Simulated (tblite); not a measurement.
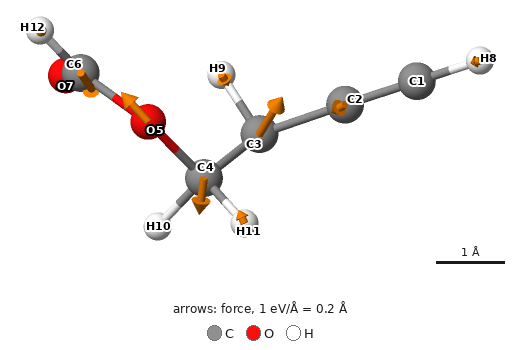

Starting geometry of C₅H₅O₂ (multiplicity 2) with the computed forces as orange arrows. Style: ball-and-stick. Shown face on.

Level of theory: GFN2-xTB geometry optimisation, gas phase (tblite). 

> Is this structure relaxed? If not, where do the atoms go?

It isn't relaxed: the largest force vector, on C atoms, is 4.34 eV/Å. The final displacements have little in common with the starting forces (cosine between the two patterns 0.21). Over 123 geometry steps the energy falls by 1.164 eV. O7 moves most after the best rigid fit: 1.21 Å. Largest moves by element: O 1.21 Å, H 0.94 Å, C 0.74 Å. Among the contacts that change: C2–C3 1.466 → 1.360 Å, O5–C6 1.395 → 1.317 Å, C6–O7 1.258 → 1.196 Å, C4–O5 1.395 → 1.444 Å. Among the angles between lasting bonds that change: C2–C3–C4 109.5° → 122.6°, C4–C3–H9 107.0° → 117.8°, C2–C3–H9 109.5° → 119.6°. Among other motions, groups turn about C4–O5 by about 50°.

Cost: the GFN2-xTB geometry optimisation behind this (12 atoms in its input) took 0.45 s on one thread of Arm Neoverse V2, with a peak memory of 0.18 GiB. The host was shared, so the time is rough.
